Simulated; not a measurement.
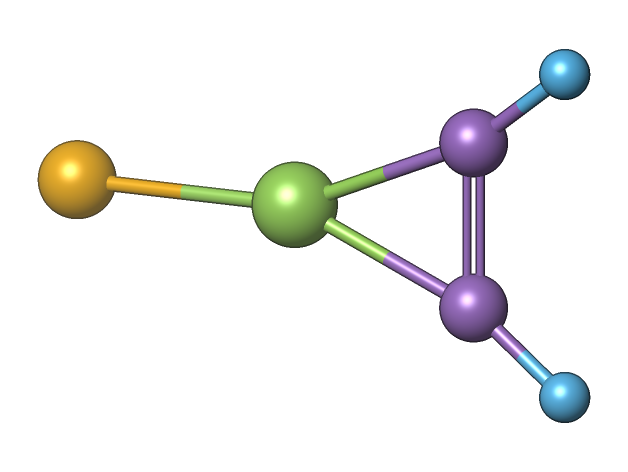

The picture shows a molecular structure as a ball-and-stick model. Colours: chlorine orange, aluminium green, carbon purple, hydrogen blue.

The geometry was computed by an optimisation with PBE0-D4/def2-TZVP.

> Count the atoms of each element.

C2H2AlCl, 6 atoms: 2 carbon, 2 hydrogen, 1 aluminium and 1 chlorine.

> Count the bonded pairs by element.

2 C–Al, 2 C–H, 1 Al–Cl, 1 C–C.

> What is its SMILES?

[Cl][Al]1[CH]=[CH]1

> How many sets of symmetry-equivalent atoms are there?

4: 1 Cl, 1 Al, 2 C, 2 H.

The parts below concern this one geometry. Atoms keep their numbers from picture to picture.

**Shape**

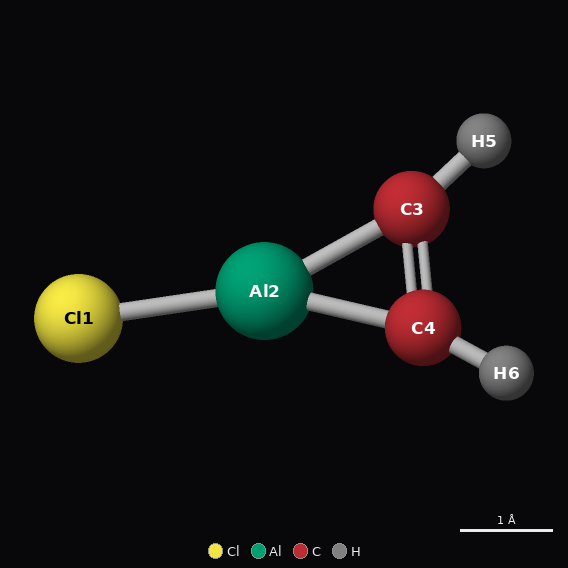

The atoms are numbered.

Which atoms are bonded, and how long are the bonds?

| bond | length (Å) |
| --- | --- |
| Cl1–Al2 | 2.073 |
| Al2–C3 | 1.839 |
| Al2–C4 | 1.839 |
| C3–C4 | 1.375 |
| C3–H5 | 1.089 |
| C4–H6 | 1.089 |

**Electronic properties**

Properties computed with RKS ωB97M-V/def2-TZVPP.

What does the calculation give?

- dipole moment: 0.19 D
- HOMO energy (Kohn–Sham orbital): −8.97 eV
- LUMO energy (Kohn–Sham orbital): 0.65 eV
- HOMO–LUMO gap: 9.62 eV
- vertical ionisation energy: 9.09 eV

**Charges**

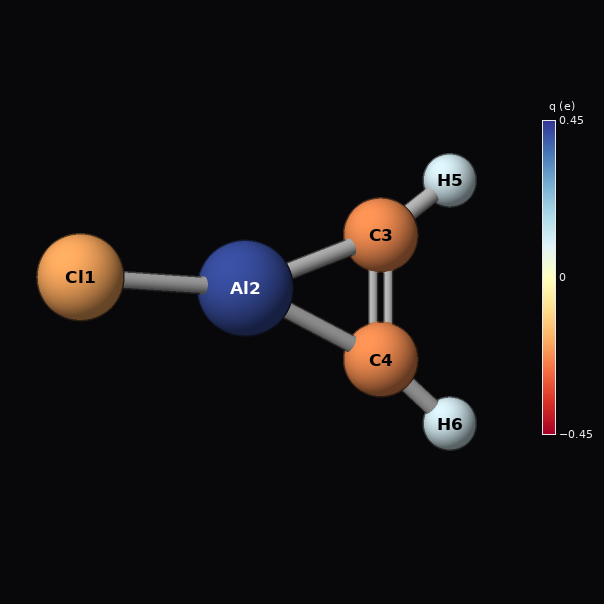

Atoms are coloured by their Mulliken charges. Method: RKS B3LYP-D4/def2-TZVPP.

> Which atom carries the highest charge (most positive or least negative)?

Al2 (0.41 e).

> And the lowest?

C3, C4 (−0.22 e).

List the Mulliken charges.

```json
{"atom": "Cl1", "value (e)": "−0.18"}
{"atom": "Al2", "value (e)": "0.41"}
{"atom": "C3", "value (e)": "−0.22"}
{"atom": "C4", "value (e)": "−0.22"}
{"atom": "H5", "value (e)": "0.10"}
{"atom": "H6", "value (e)": "0.10"}
```

**Vibrations**

Harmonic vibrations computed with RKS PBE0-D4/def2-TZVP at a stationary point of the same level.

> How many vibrational modes are there, and where do they lie?

12 modes: 165, 168, 440, 667, 708, 859, 964, 1045, 1191, 1417, 3129, 3148 cm⁻¹.

Mulliken values depend strongly on the basis set and can even reverse the polarity of a bond.

Wall times with 6 atoms in the input: B3LYP-D4/def2-TZVPP single point, 3.6 s; wB97M-V/def2-TZVPP single point, 11 s; PBE0-D4/def2-TZVP relaxation, 18 s; wB97M-V/def2-TZVPP, 21 s; PBE0-D4/def2-TZVP vibrational analysis, 74 s. They ran on 2 threads of Arm Neoverse V1. Launch command: `dft run in.yaml --threads 2 --pin off --events-out ev --progress --plain --max-ram 4352MiB`. The times give a sense of scale, and aren't a controlled comparison. The hosts were shared, so the times are rough. The program was a development build.
